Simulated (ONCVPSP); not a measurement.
**Ga: generating and testing an ONCV potential**

Task: generate the file, and judge it by its errors in other configurations, its logarithmic derivatives, its ghosts and its cutoff.

Program: ONCVPSP 4.0.1.1 (patched build). Reference atom: PBE, scalar-relativistic, spherical and spin-unpolarised. All values are calculated.

### Step 1. The atom and the settings

The settings as typed:

- element: gallium (Ga, Z = 31)
- type: optimised norm-conserving Vanderbilt (ONCV)
- frozen core: [Ne]
- valence charge: 21
- reference configuration: 3s2 3p6 3d10 4s2 4p1
- partial waves: 3s+4s: rc 1.25 bohr, ncon 4, nbas 8, qcut 12.7 1/bohr, 2 projectors; 3p+4p: rc 1.00 bohr, ncon 5, nbas 9, qcut 11.6 1/bohr, 2 projectors; 3d: rc 1.00 bohr, ncon 3, nbas 8, qcut 17.5 1/bohr, 2 projectors, debl 2.1 Ha
- local potential: polynomial inside 0.95 bohr (lpopt 2, dvloc0 0 Ha)
- core correction: Teter function, fcfact 5, rcfact 1.3

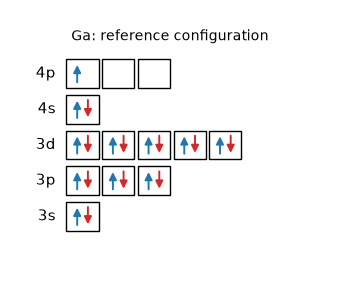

The outer shells as boxes. The arrows follow Hund's rule for the drawing; the calculation itself is spin-unpolarised.

### Step 2. The generation run

Ga.dat

```
# ATOM AND REFERENCE CONFIGURATION
# atsym  z   nc   nv     iexc    psfile
  Ga 31.00    3    5        4      upf
#
#   n    l    f
    1    0    2.00
    2    0    2.00
    2    1    6.00
    3    0    2.00
    3    1    6.00
    3    2   10.00
    4    0    2.00
    4    1    1.00
#
# PSEUDOPOTENTIAL AND OPTIMIZATION
# lmax
    2
#
#   l,   rc,      ep,       ncon, nbas, qcut
    0    1.25    0.00    4    8   12.70
    1    1.00    0.00    5    9   11.60
    2    1.00    0.00    3    8   17.50
#
# LOCAL POTENTIAL
# lloc, lpopt,  rc(5),   dvloc0
    4    2    0.95    0.00
#
# VANDERBILT-KLEINMAN-BYLANDER PROJECTORs
# l, nproj, debl
    0    2    0.50
    1    2    3.10
    2    2    2.10
#
# MODEL CORE CHARGE
# icmod, fcfact, rcfact
    3    5.00    1.30
#
# LOG DERIVATIVE ANALYSIS
# epsh1, epsh2, depsh
   -7.00    5.00    0.04
#
# OUTPUT GRID
# rlmax, drl
    6.00    0.01
#
# TEST CONFIGURATIONS
# ncnf
    4
# nvcnf
#   n    l    f
    5
    3    0    2.00
    3    1    6.00
    3    2   10.00
    4    0    2.00
    4    1    0.00
#
    5
    3    0    2.00
    3    1    6.00
    3    2   10.00
    4    0    1.00
    4    1    0.00
#
    5
    3    0    2.00
    3    1    6.00
    3    2   10.00
    4    0    0.00
    4    1    0.00
#
    5
    3    0    2.00
    3    1    6.00
    3    2   10.00
    4    0    0.00
    4    1    3.00
#
```

The run is started by

```console
oncvpsp.x < Ga.dat > Ga.out
```

What the program wrote to Ga.out (without the consistency checks and plot data):

```text
ONCVPSP  (Optimized Norm-Conservinng Vanderbilt PSeudopotential)
scalar-relativistic version 4.0.1.1, modified

#   n    l    f        energy (Ha)
    1    0    2.00    -3.7594425E+02
    2    0    2.00    -4.6389588E+01
    2    1    6.00    -4.0381495E+01
    3    0    2.00    -5.4435284E+00
    3    1    6.00    -3.6330117E+00
    3    2   10.00    -7.0391502E-01
    4    0    2.00    -3.2885947E-01
    4    1    1.00    -9.4783800E-02

Reference configufation results
  iterations    31
  all-electron total energy (Ha)   -1.94393780D+03

Begin loop to  construct optimized pseudo wave functions
and semi-local pseudopoentials for all angular momenta

Calculating optimized projector #   1

 for l=   0

    Fraction of norm inside rc  0.978206
    Optimizing pswf for qcut=  12.70 a_B^-1,  ecut=  80.61 Ha
    Residual kinetic energy error=  1.36D-08 Ha

    Energy error per electron        Cutoff
         Ha          eV             Ha
         0.01000     0.27211       24.58
         0.00100     0.02721       41.58
         0.00010     0.00272       52.17
         0.00001     0.00027       60.73

Calculating optimized projector #   2

 for l=   0

    Fraction of norm inside rc  0.074746
    Optimizing pswf for qcut=  12.70 a_B^-1,  ecut=  80.61 Ha
    Residual kinetic energy error=  1.13D-08 Ha

    Energy error per electron        Cutoff
         Ha          eV             Ha
         0.01000     0.27211       12.21
         0.00100     0.02721       37.35
         0.00010     0.00272       50.78
         0.00001     0.00027       60.92

Calculating optimized projector #   1

 for l=   1

    Fraction of norm inside rc  0.877753
    Optimizing pswf for qcut=  11.58 a_B^-1,  ecut=  67.04 Ha
    Residual kinetic energy error=  1.83D-05 Ha

    Energy error per electron        Cutoff
         Ha          eV             Ha
         0.01000     0.27211       42.91
         0.00100     0.02721       53.18
         0.00010     0.00272       61.48
         0.00001     0.00027       71.50

Calculating optimized projector #   2

 for l=   1

    Fraction of norm inside rc  0.015502
    Optimizing pswf for qcut=  11.58 a_B^-1,  ecut=  67.04 Ha
    Residual kinetic energy error=  1.19D-06 Ha

    Energy error per electron        Cutoff
         Ha          eV             Ha
         0.01000     0.27211       26.60
         0.00100     0.02721       39.62
         0.00010     0.00272       50.60
         0.00001     0.00027       59.39

   Wellstate for l =  2  n =  4
     eigenvalue =   1.3961
     asymptotic potential =   1.8961
     half-point radius =  2.2677

Calculating optimized projector #   1

 for l=   2

    Fraction of norm inside rc  0.741558
    Optimizing pswf for qcut=  17.52 a_B^-1,  ecut= 153.39 Ha
    Residual kinetic energy error=  1.20D-07 Ha

    Energy error per electron        Cutoff
         Ha          eV             Ha
         0.01000     0.27211       92.12
         0.00100     0.02721      109.41
         0.00010     0.00272      123.52
         0.00001     0.00027      134.85

Calculating optimized projector #   2

 for l=   2

    Fraction of norm inside rc  0.096485
    Optimizing pswf for qcut=  17.52 a_B^-1,  ecut= 153.39 Ha
    Residual kinetic energy error=  7.31D-08 Ha

    Energy error per electron        Cutoff
         Ha          eV             Ha
         0.01000     0.27211       84.05
         0.00100     0.02721      104.19
         0.00010     0.00272      120.49
         0.00001     0.00027      133.17

Construct Vanderbilt / Kleinmman-Bylander projectors

B matrix Hermiticity error, ll=   0
   1   2    7.5508E-04

  Orthonormal projector coefficients  5.3433E+00 -1.4527E+00

B matrix Hermiticity error, ll=   1
   1   2    3.2578E-04

  Orthonormal projector coefficients -7.1465E+00 -1.1775E+00

B matrix Hermiticity error, ll=   2
   1   2    3.7102E-04

  Orthonormal projector coefficients -2.5775E+01 -6.3720E+00

Model core correction analysis
  based on d2Exc/dn_idn_j

d2excae - all-electron derivatives

   -4.524654D-02   -4.219941D-02   -3.249989D-02   -2.267086D-03
   -8.816900D-04
   -4.219956D-02   -4.082531D-02   -3.209335D-02   -2.651579D-03
   -9.958199D-04
   -3.250021D-02   -3.209354D-02   -3.047205D-02   -5.957693D-03
   -2.348697D-03
   -2.266937D-03   -2.651326D-03   -5.956985D-03   -3.252014D-02
   -2.437352D-02
   -8.816791D-04   -9.957763D-04   -2.348232D-03   -2.437046D-02
   -2.832252D-02

d2excps - pseudofunction derivatives with no core correction

   -5.440660D-02   -4.295089D-02   -3.514830D-02   -3.107723D-03
   -1.000470D-03
   -4.295216D-02   -4.129567D-02   -3.550637D-02   -2.719549D-03
   -1.028364D-03
   -3.514914D-02   -3.550648D-02   -3.243642D-02   -6.024452D-03
   -2.427025D-03
   -3.107632D-03   -2.719294D-03   -6.023746D-03   -3.258048D-02
   -2.437906D-02
   -1.000504D-03   -1.028320D-03   -2.426562D-03   -2.437600D-02
   -2.832430D-02

rms 2nd derivative error    2.262065E-03

rmatch, rhocmatch    0.3177  111.9057

Teter function model core charge with specified parameters

d2excps - pseudofunction derivatives with core correction

   -4.128013D-02   -3.950827D-02   -3.378533D-02   -2.176068D-03
   -8.726359D-04
   -3.950823D-02   -3.975277D-02   -3.470712D-02   -2.472224D-03
   -9.696096D-04
   -3.378540D-02   -3.470723D-02   -3.194407D-02   -5.924088D-03
   -2.395656D-03
   -2.175904D-03   -2.471962D-03   -5.923381D-03   -3.251475D-02
   -2.437007D-02
   -8.726187D-04   -9.695642D-04   -2.395193D-03   -2.436701D-02
   -2.832216D-02

rms 2nd derivative error    1.422554E-03

Pseudoatom total energy -257.937331

Diagnostic tests using Vanderbilt-Kleinman-Bylander pseudopotentials
  1 or more projectors used as specified by nproj input data

   l    rcore       rmatch      e in        delta e   norm test  slope test

   0   1.2502821   1.2882434  -5.4435284   0.0000113   1.0003380   1.0003025
   0   1.2502821   1.2882434  -0.3288595   0.0000058   1.0000353   1.0000269

   1   1.0020346   1.0324586  -3.6330117  -0.0000419   1.0002721   1.0002886
   1   1.0020346   1.0324586  -0.0947838   0.0000079   1.0001046   1.0001062

   2   1.0020346   1.0324586  -0.7039150  -0.0000223   1.0001879   1.0002014
   2   1.0020346   1.0324586   1.3960850  -0.0000007   1.0004014   1.0004014

 Testing for bound ghosts
   n   l    E NL Schr. Eq   E Basis Diag.   E Cutoff

   1   0       -5.443517       -5.443517    169.46
   2   0       -0.328854       -0.235907    169.46

   2   1       -3.633054       -3.632981    394.44
   3   1       -0.094776        0.416595    394.44

   3   2       -0.703937       -0.697601    343.18

 Testing for highly-localized positive-energy ghosts
       l    <radius>/rc     E Basis Diag.   E Cutoff

Test configuration 0

   n   l     f        eae           eps        diff
   1   0  2.0000 -375.94425129
   2   0  2.0000  -46.38958798
   2   1  6.0000  -40.38149478
   3   0  2.0000   -5.44352838   -5.44351708    1.13D-05
   3   1  6.0000   -3.63301169   -3.63305354   -4.19D-05
   3   2 10.0000   -0.70391502   -0.70393735   -2.23D-05
   4   0  2.0000   -0.32885947   -0.32885369    5.77D-06
   4   1  1.0000   -0.09478380   -0.09477593    7.87D-06

    Total energies and differences
      AE_ref= -1.94393780D+03  AE_tst= -1.94393780D+03  dif=  0.00D+00
      PS_ref= -2.57937331D+02  PS_tst= -2.57937331D+02  dif=  2.50D-12
      PSP excitation error= -2.50D-12

Test configuration 1

   n   l     f        eae           eps        diff
   1   0  2.0000 -376.25088414
   2   0  2.0000  -46.69347132
   2   1  6.0000  -40.68571976
   3   0  2.0000   -5.74784119   -5.74766748    1.74D-04
   3   1  6.0000   -3.93746457   -3.93741642    4.81D-05
   3   2 10.0000   -1.00775638   -1.00781177   -5.54D-05
   4   0  2.0000   -0.60019325   -0.60017050    2.27D-05

    Total energies and differences
      AE_ref= -1.94393780D+03  AE_tst= -1.94372876D+03  dif=  2.09D-01
      PS_ref= -2.57937331D+02  PS_tst= -2.57728281D+02  dif=  2.09D-01
      PSP excitation error= -1.30D-05

Test configuration 2

   n   l     f        eae           eps        diff
   1   0  2.0000 -376.70002363
   2   0  2.0000  -47.13262576
   2   1  6.0000  -41.12570041
   3   0  2.0000   -6.19075951   -6.19078004   -2.05D-05
   3   1  6.0000   -4.38038008   -4.38028339    9.67D-05
   3   2 10.0000   -1.44638641   -1.44668676   -3.00D-04
   4   0  1.0000   -0.95804225   -0.95799496    4.73D-05

    Total energies and differences
      AE_ref= -1.94393780D+03  AE_tst= -1.94295231D+03  dif=  9.85D-01
      PS_ref= -2.57937331D+02  PS_tst= -2.56951780D+02  dif=  9.86D-01
      PSP excitation error= -6.09D-05

Test configuration 3

psatom: WARNING lschvkbb convergence error n,l,iter=   3   1   4
ea(ii),et,emin,emax -1.031098E-01 -1.134208E-01 -1.134208E-01 -1.134208E-01
run_config: WARNING for fully non-local PS atom, stg. 1
 WARNING no output for configuration 4

Test configuration 4

   n   l     f        eae           eps        diff
   1   0  2.0000 -376.08068860
   2   0  2.0000  -46.51936368
   2   1  6.0000  -40.51148954
   3   0  2.0000   -5.57917813   -5.57979034   -6.12D-04
   3   1  6.0000   -3.76853753   -3.76873990   -2.02D-04
   3   2 10.0000   -0.83539303   -0.83570576   -3.13D-04
   4   1  3.0000   -0.14769095   -0.14768144    9.51D-06

    Total energies and differences
      AE_ref= -1.94393780D+03  AE_tst= -1.94344641D+03  dif=  4.91D-01
      PS_ref= -2.57937331D+02  PS_tst= -2.57445875D+02  dif=  4.91D-01
      PSP excitation error= -6.69D-05
```

Wall time 3.2 s (1 thread of Intel Xeon 6975P-C, shared host).

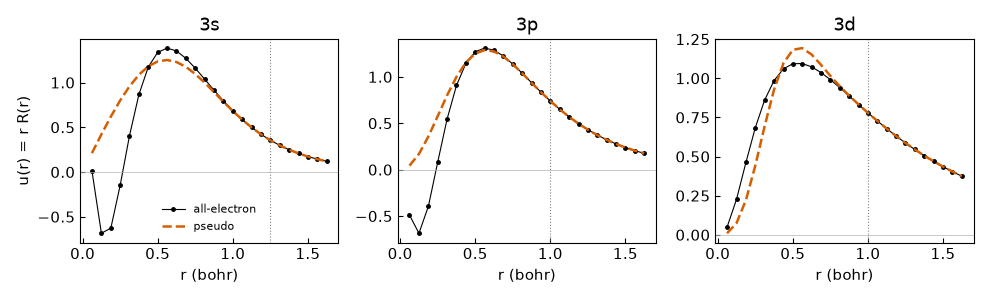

All-electron and pseudo partial waves (3s, 3p, 3d), with the matching radii dotted. The curves join 26 sampled radii, too few to resolve the innermost nodes.

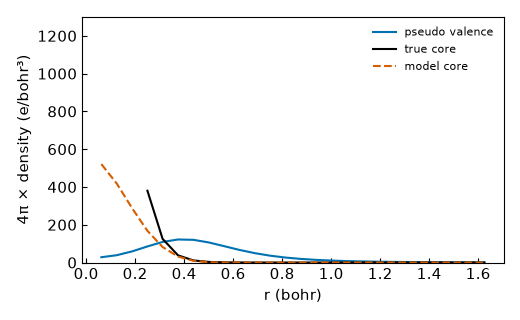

Valence density, true core and model core. The true core is left out near the nucleus, where the program caps it.

### Step 3. Transferability, from the output's test configurations

1 test gave no usable energy difference (3s2 3p6 3d10 4s0 4p0).

Energies count from the reference configuration 3s2 3p6 3d10 4s2 4p1; the error is all-electron less pseudo.

```csv
valence configuration,charge,ΔE all-electron (eV),error AE − PS (meV)
3s2 3p6 3d10 4s2 4p0,+1,5.688,-0.4
3s2 3p6 3d10 4s1 4p0,+2,26.817,-1.7
3s2 3p6 3d10 4s0 4p3,0,13.371,-1.8
```

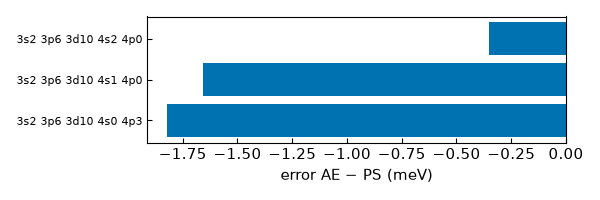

Error of the potential in each test configuration.

### Step 4. Scattering by logarithmic derivatives

Taken from the files of the generation run. The phase is arctan(r·R′/R) of the radial function R, unwrapped, with energies in Ha. A pole is an energy at which the radial function vanishes at the test radius. The pseudo phase is shifted by a multiple of π to meet the all-electron one at the reference energy. Levels narrower than the energy grid can be missing from the poles. The last column is the largest difference on the grid between −0.5 and +0.5 Ha.

```tsv
channel	radius (bohr)	reference (Ha)	poles AE	poles PS	window around the reference with phases within 0.05 rad (Ha)	largest difference near zero (rad)
s	1.27	-0.33	-5.10	-5.10	the whole range	0.000
p	1.01	-0.09	-2.00	-2.00	the whole range	0.000
d	1.01	-0.70	0.99	0.99	the whole range	0.000
```

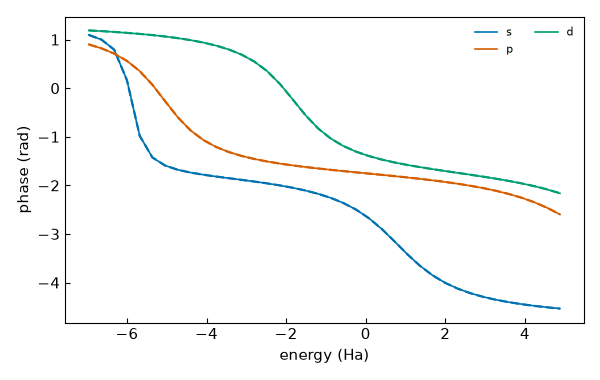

Phases by channel: all-electron solid, pseudo dashed.

### Step 5. Plane-wave cutoff and ghosts

From the same output: the cutoffs (Ha) at which the residual kinetic energy of the hardest occupied pseudo-wave falls to 1 and 0.1 mHa per electron are 109 Ha and 124 Ha.

The program's own ghost test: no bound ghost flagged; no localised positive-energy state flagged.

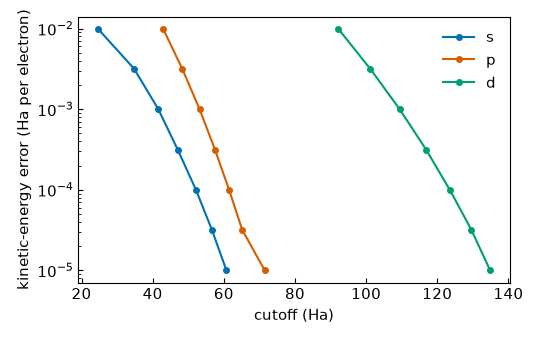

Convergence profile of the first projector's wave in each channel.

### Step 6. Summary of results

| quantity | value |
| --- | --- |
| cutoffs for 1 and 0.1 mHa per electron, occupied waves | 109 Ha and 124 Ha |
| bound ghosts | none found |
| GHOST(+) flags | none at low energy |
| largest test error (AE − PS) | -1.8 meV, for 3s2 3p6 3d10 4s0 4p3 (1 test unsolved) |
| largest phase difference near zero energy, channels read | 0.000 rad |
| rms error of d²Exc/dn², without and with the model core | 2.26 and 1.42 mHa |

What this shows: The worst unpolarised test, 3s2 3p6 3d10 4s0 4p3, is off by 1.8 meV on 13.4 eV; by total energies transferability rates as very good where solved. Of the tests 1 gave no usable energy difference, which is a warning in itself. By its cutoff, 109 Ha for the looser tolerance, it is very hard. At the looser tolerance the 3d wave is the slowest; 3p needs 53 Ha. No bound ghost shows below the valence levels. Near zero energy the phases of the channels with partial waves agree within 0.001 rad. These are tests on the free atom; a crystal test is still owed.
